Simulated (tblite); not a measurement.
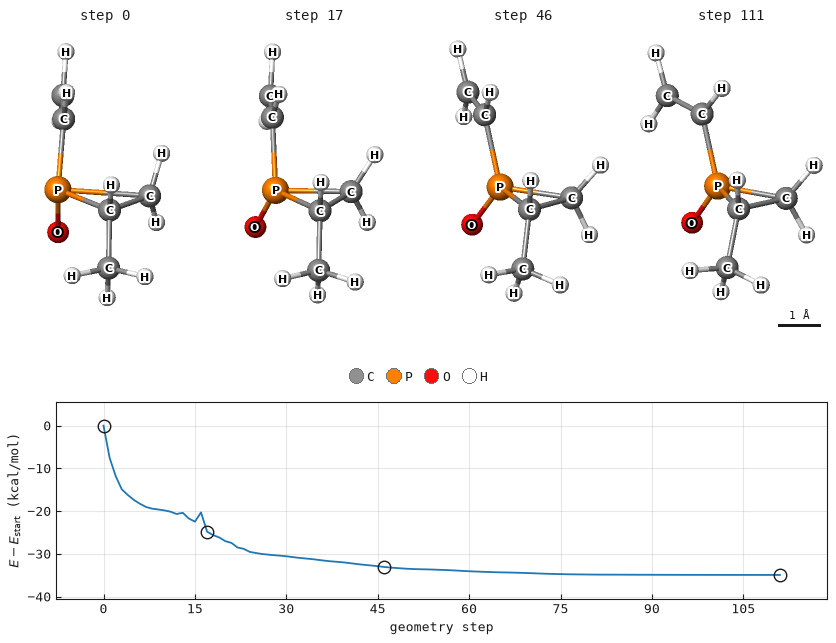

Frames of a relaxation of C5H9OP, marked on the history of the run. The picture is a ball-and-stick view, seen from a free direction.

These are results of GFN2-xTB geometry optimisation, gas phase in tblite, not measurements. 

Describe the path.

Answer. After 111 geometry steps the energy has fallen by 34.9 kcal/mol. An H atom moves most after the best rigid fit: 0.96 Å. Largest moves by element: H 0.96 Å, P 0.93 Å, C 0.56 Å, O 0.45 Å. Near-neighbour distances that change, for instance: C–P 2.240 → 1.816 Å, C–C 1.457 → 1.558 Å, C–P 1.753 → 1.824 Å, O–P 1.520 → 1.468 Å. Among the angles between lasting bonds that change: O–P–C 88.8° → 122.0°, P–C–C 88.0° → 64.4°, C–P–C 89.6° → 111.5°. The run took 0.64 s on 1 thread of Intel(R) Xeon(R) Platinum 8488C, on a shared host. From step 0 to 17: the O atom moves most (0.32 Å), energy −24.8 kcal/mol. From step 17 to 46: an H atom moves most (0.58 Å), energy −8.24 kcal/mol. From step 46 to 111: an H atom moves most (0.67 Å), energy −1.88 kcal/mol.

| step | E − E(0), kcal/mol |
| --- | --- |
| 0 | 0.00 |
| 1 | -7.51 |
| 2 | -11.82 |
| 3 | -14.90 |
| 4 | -16.24 |
| 5 | -17.39 |
| 6 | -18.30 |
| 7 | -19.03 |
| 8 | -19.43 |
| 9 | -19.62 |
| 10 | -19.83 |
| 15 | -22.45 |
| 21 | -27.43 |
| 26 | -30.02 |
| 31 | -30.74 |
| 37 | -31.70 |
| 42 | -32.44 |
| 47 | -33.19 |
| 53 | -33.62 |
| 58 | -33.90 |
| 63 | -34.23 |
| 68 | -34.41 |
| 74 | -34.70 |
| 79 | -34.81 |
| 84 | -34.86 |
| 90 | -34.88 |
| 95 | -34.90 |
| 100 | -34.91 |
| 106 | -34.92 |
| 111 | -34.92 |
